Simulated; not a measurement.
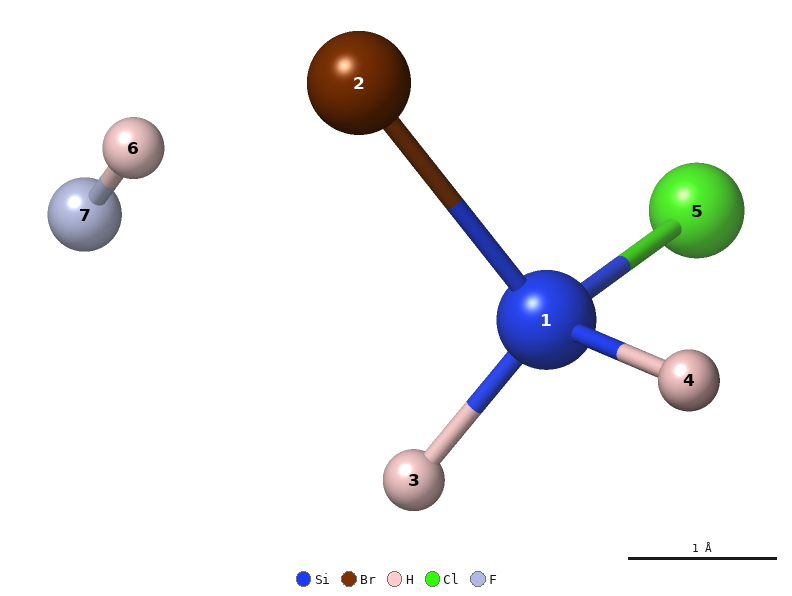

Numbered structure. Computed geometry: PBE0-D4/def2-TZVP optimisation.

Estimate the angles Br2–Si1–H3, Br2–Si1–H4, Br2–Si1–Cl5, H3–Si1–H4, H3–Si1–Cl5, H4–Si1–Cl5.

| angle | degrees |
| --- | --- |
| Br2–Si1–H3 | 107.5 |
| Br2–Si1–H4 | 106.7 |
| Br2–Si1–Cl5 | 109.8 |
| H3–Si1–H4 | 113.7 |
| H3–Si1–Cl5 | 109.7 |
| H4–Si1–Cl5 | 109.2 |

Cost: the PBE0-D4/def2-TZVP run behind this (7 atoms in its input) took 1.7 min on 4 threads of Arm Neoverse N1. The host was shared, so the time is rough. The program was a development build.
